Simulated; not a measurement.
**Al2H2 (triplet): inputs that go wrong at distance Al1–H3 = 3.394 Å**

3 inputs are run for Al2H2 (triplet) as typed; the log has to tell whether the result can be used and what must change.

Computed with an electronic-structure code, Gaussian basis. Level: the settings change from run to run.

15 further runs of the same task are left out: 9 that didn't finish, 6 set aside as unsound or not needed.

### Step 1. What is computed

The geometry derives from a PBE0/def2-TZVP stationary point (not a proven minimum). One bond is set to the value named and the two fragments are kept rigid.

4 atoms, charge 0, spin multiplicity 3.

Atoms are counted from 1 here; the program's logs count them from 0.

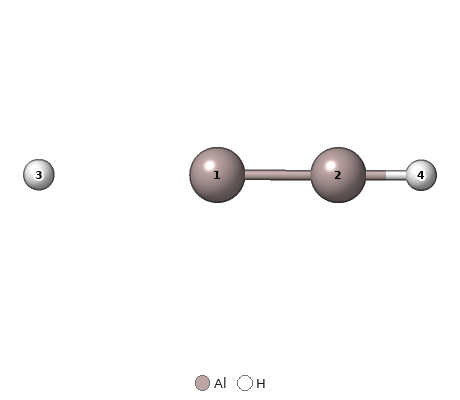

The structure; aluminium light grey, hydrogen white; atoms are numbered from 1 in the order of the file.

### Step 2. Input 1

in.yaml

```yaml
crystal:
  periodic: [false, false, false]
  atoms:
    - {symbol: Al, position_ang: [0.000000, 0.000000, 0.695142]}
    - {symbol: Al, position_ang: [0.000000, 0.000000, -1.604870]}
    - {symbol: H, position_ang: [0.000000, 0.000000, 4.089142]}
    - {symbol: H, position_ang: [0.000000, 0.000000, -3.179413]}
basis:
  gaussian: {orbitals: 6-31G}
correlation: {method: sc_nevpt2, electrons: outside_noble_gas, active_space: {window: {electrons: 4, orbitals: 4}}}
magnetization: {spin_polarized: true, initial_magnetization: 2}
```

The run is started by

```console
$ dft run in.yaml --threads 1 --pin off --events-out ev --progress --plain --max-ram 2393MiB
```

What it wrote:

```text
Error: invalid value for `correlation.active_space`: it starts from restricted Hartree–Fock orbitals; set hamiltonian.xc: hf without magnetization.spin_polarized
```

It took 0.03 s on 1 thread of Arm Neoverse V2, shared host.

**Diagnosis.** The run was refused. An active space is asked on unrestricted orbitals. Fix: drop spin_polarized: true.

### Step 3. Input 2

in.yaml

```yaml
crystal:
  periodic: [false, false, false]
  atoms:
    - {symbol: Al, position_ang: [0.000000, 0.000000, 0.695142]}
    - {symbol: Al, position_ang: [0.000000, 0.000000, -1.604870]}
    - {symbol: H, position_ang: [0.000000, 0.000000, 4.089142]}
    - {symbol: H, position_ang: [0.000000, 0.000000, -3.179413]}
basis:
  gaussian: {orbitals: def2-mTZVP}
correlation: {method: fic_mrcisd_q, electrons: outside_noble_gas, active_space: {window: {electrons: 4, orbitals: 4}}}
accuracy: high
magnetization: {spin_polarized: true, initial_magnetization: 2}
```

Launched as before.

What it wrote:

```text
Error: invalid value for `correlation.active_space`: it starts from restricted Hartree–Fock orbitals; set hamiltonian.xc: hf without magnetization.spin_polarized
```

It took 0.03 s on 1 thread of Arm Neoverse V2, shared host.

Diagnosis: The run was refused. An active space is asked on unrestricted orbitals. To mend it, drop spin_polarized: true.

### Step 4. Input 3

in.yaml

```yaml
crystal:
  periodic: [false, false, false]
  atoms:
    - {symbol: Al, position_ang: [0.000000, 0.000000, 0.695142]}
    - {symbol: Al, position_ang: [0.000000, 0.000000, -1.604870]}
    - {symbol: H, position_ang: [0.000000, 0.000000, 4.089142]}
    - {symbol: H, position_ang: [0.000000, 0.000000, -3.179413]}
basis:
  gaussian: {orbitals: STO-3G}
magnetization: {spin_polarized: false, initial_magnetization: 2}
hamiltonian: {pseudopotentials: {relativity: none}}
correlation: {method: fic_mrcisd_q, electrons: valence}
```

Same command.

What it wrote:

```text
Error: this correlation method needs an active space: name one as the reference
```

Wall time 0.03 s (1 thread of Arm Neoverse V2, shared host).

What is wrong: The run was refused. This method needs an active space and has none. Cure: add an active_space block.

### Step 5. Summary

```
input                     level    ended                                              cause    time
    1         NEVPT2(4,4)/6-31G  refused  an active space is asked on unrestricted orbitals  0.03 s
    2  MRCISD+Q(4,4)/def2-mTZVP  refused  an active space is asked on unrestricted orbitals  0.03 s
    3     'fic_mrcisd_q'/STO-3G  refused     this method needs an active space and has none  0.03 s
```

3 refused.
